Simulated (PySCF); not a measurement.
## Frequency calculation, with input and output: C₂H₃F₃O

System: C₂H₃F₃O, SMILES OCC(F)(F)F.
Method: B3LYP/pcSseg-1 displacements along normal modes, gas phase (PySCF 2.14.0).

The input sets isotopic masses.

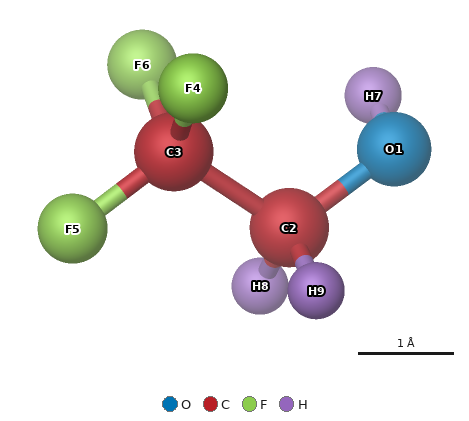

*The structure as given in the input (ball-and-stick view, seen at a tilt; atoms are numbered from 1 in the order of the input).*

Bond lengths as drawn: C–C 1.52 Å, C–F 1.34 to 1.36 Å, C–H 1.09 to 1.10 Å, C–O 1.41 Å and H–O 0.97 Å.

### The input
```
{"job": {"xc": "B3LYP", "basis": "pcSseg-1", "grid": 2, "temperatures": [298.15, 300], "kind": "vib", "mass_numbers": [16, 12, 12, 19, 19, 19, 2, 1, 1]}, "charge": 0, "multiplicity": 1}
O      1.545373     0.041488     0.507754
C      0.469713    -0.503662    -0.213466
C     -0.839355     0.207828     0.087806
F     -1.213401     0.086817     1.371527
F     -1.834895    -0.280141    -0.681639
F     -0.731133     1.534506    -0.176148
H      1.678342     0.955778     0.215809
H      0.615209    -0.470418    -1.303153
H      0.364392    -1.548222     0.090792
```

The first line tells a small driver script what to run in PySCF; the rest is the geometry in Å.

Machine: 1 CPU thread, shared host.

Command:
```bash
OMP_NUM_THREADS=1 python <driver script> task.json out
```

### Log
```
mode    cm-1    km/mol   phi_rrr   E(+)/cm-1  E(-)/cm-1
  1    108.45     3.85      -4.9      20.66      23.25
  2    206.37    14.44      27.6      40.32      38.55
  3    271.52    56.41     -13.8      62.75      63.14
  4    365.19    12.40      -1.1      66.42      65.89
  5    410.69     4.55     -29.2      72.90      75.00
  6    524.43     0.83      -8.5      94.28      94.66
  7    537.35     8.95      33.6      97.99      95.56
  8    651.70    30.49      22.3     118.15     116.49
  9    813.91    20.48     -96.2     143.16     150.08
 10    877.80    37.18      55.0     160.43     156.64
 11   1018.27    97.01      49.7     185.45     181.66
 12   1115.02    67.71     380.7     215.02     187.61
 13   1174.19   308.29    -304.0     200.96     222.86
 14   1210.36   136.02      12.5     218.17     217.81
 15   1282.82   152.41     -34.0     229.79     232.02
 16   1329.71    66.10       4.8     239.50     239.67
 17   1428.81    18.22      53.1     259.53     255.56
 18   1486.04     2.97     -90.1     264.41     270.85
 19   2738.13    31.61   -1615.2     439.62     555.24
 20   3016.04    30.40   -1782.1     483.81     611.80
 21   3116.18     6.91    1732.2     628.02     503.74
```

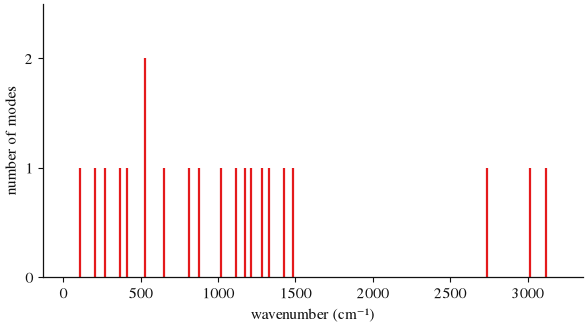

*Harmonic vibrational wavenumbers from the force constants; neighbouring modes closer than 14 cm⁻¹ are counted in one stick.*

21 modes from 108 to 3116 cm⁻¹, none imaginary.

### Summary

| quantity | value |
| --- | --- |
| outcome | converged |
| wavenumbers, lowest and highest | 108 and 3116 cm⁻¹ |
| wall time | 3.8 min |
| peak memory | 0.55 GiB |

Hardware used: one thread of AMD EPYC 9R45. The machine was shared with other jobs.
